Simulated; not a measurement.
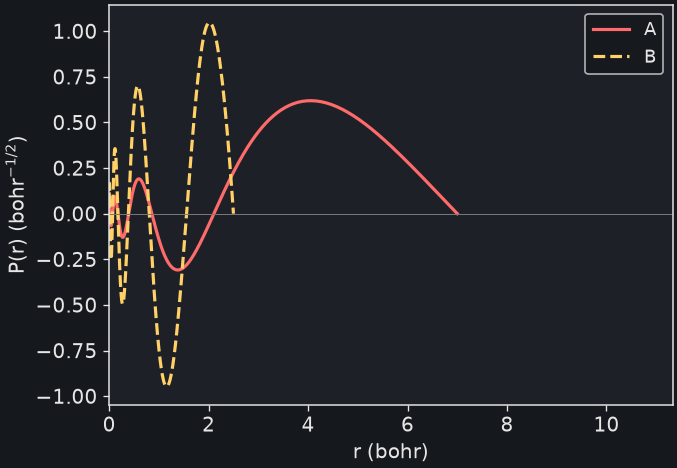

The neutral francium atom in [Rn] 7s1 (high spin) was computed in two surroundings: the hard spherical wall at 2.5 bohr; the hard spherical wall at 7 bohr. All numbers are computed, not measured: scalar-relativistic Kohn-Sham, LDA (Slater exchange, VWN5 correlation), spin-polarised, spherical densities, point nucleus (the in-house radial solver).

The plot shows P(r) = r R(r) of the 7s up orbital in both runs (large components where relativistic).

Which curve belongs to which run?

A is the hard spherical wall at 7 bohr (⟨r⟩ = 4.05 bohr, eigenvalue −0.389 eV); B is the hard spherical wall at 2.5 bohr (⟨r⟩ = 1.52 bohr, eigenvalue 133.7 eV). The tighter surroundings squeeze the orbital.

Of two timed runs behind this, the shorter took 0.3 s of wall time and the longer 0.31 s, on one thread (processor not recorded).
